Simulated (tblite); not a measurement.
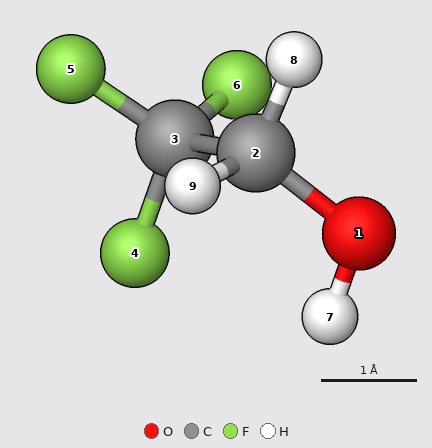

The input geometry (ball-and-stick view, seen at a tilt; atoms are numbered from 1 in the order of the input).

Frequency calculation, with input and output: C2H3F3O

The run: frequency calculation of C2H3F3O (2,2,2-trifluoroethanol), SMILES OCC(F)(F)F. Method and program: GFN2-xTB harmonic vibrations, gas phase (tblite 0.8.0).

The input:
```
{"job": {"kind": "ir", "xc": "GFN2-xTB", "basis": "xTB"}, "charge": 0, "multiplicity": 1}
O     -1.592441    -0.274043    -0.000142
C     -0.468036     0.518915     0.207489
C      0.831856    -0.270090     0.024364
F      0.879996    -0.837955    -1.194409
F      1.906334     0.523776     0.127014
F      0.981193    -1.253972     0.912853
H     -1.576432    -0.649838    -0.889955
H     -0.511701     0.875949     1.239231
H     -0.423646     1.379244    -0.476804
```

The first line tells a small driver script what to run in tblite; the rest is the geometry in Å.

Machine: 1 CPU thread, shared host.

Launch command:
```bash
OMP_NUM_THREADS=1 python <driver script> task.json out
```

Log:
```
mode    cm-1     km/mol
  1      75.2      4.27
  2     193.6      5.74
  3     299.0     40.70
  4     372.4     78.21
  5     399.6     82.06
  6     472.1      7.02
  7     492.9     25.69
  8     599.3     42.36
  9     797.5     17.08
 10     913.6     49.15
 11    1058.9    138.89
 12    1087.6    368.80
 13    1119.7    102.77
 14    1169.4     89.64
 15    1187.3    150.55
 16    1293.5     49.82
 17    1331.2     45.91
 18    1433.8      4.12
 19    2894.5     28.22
 20    3001.3      2.79
 21    3509.2     25.65
ZPE 141.768  H(298)-E 160.429  G(298)-E 63.434 kJ/mol  S 325.32 J/(mol K)
```

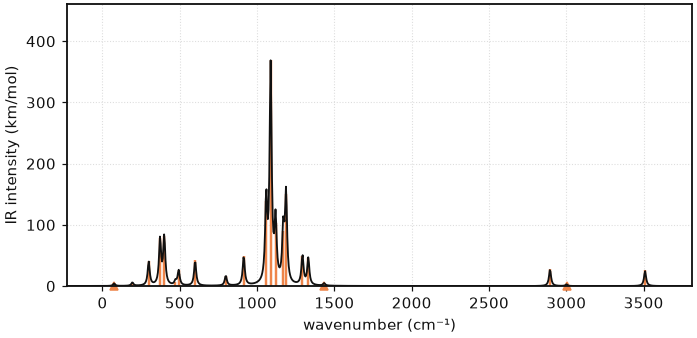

Harmonic infrared spectrum, unscaled: sticks (degenerate modes added up, dark ones marked on the axis) with a Lorentzian envelope of 16 cm⁻¹ full width, scaled to the tallest stick. 21 modes from 75 to 3509 cm⁻¹, none imaginary. The strongest line is at 1088 cm⁻¹ (369 km/mol).

Key numbers:

| quantity | value |
| --- | --- |
| outcome | converged |
| total energy | −655.0408 eV |
| zero-point energy | 33.8830 kcal/mol |
| peak memory | 0.19 GiB |

Time and hardware: the GFN2-xTB harmonic vibrations run behind this (9 atoms in its input) took 0.17 s on one thread of Arm Neoverse V1. The machine was shared, so the time is rough.
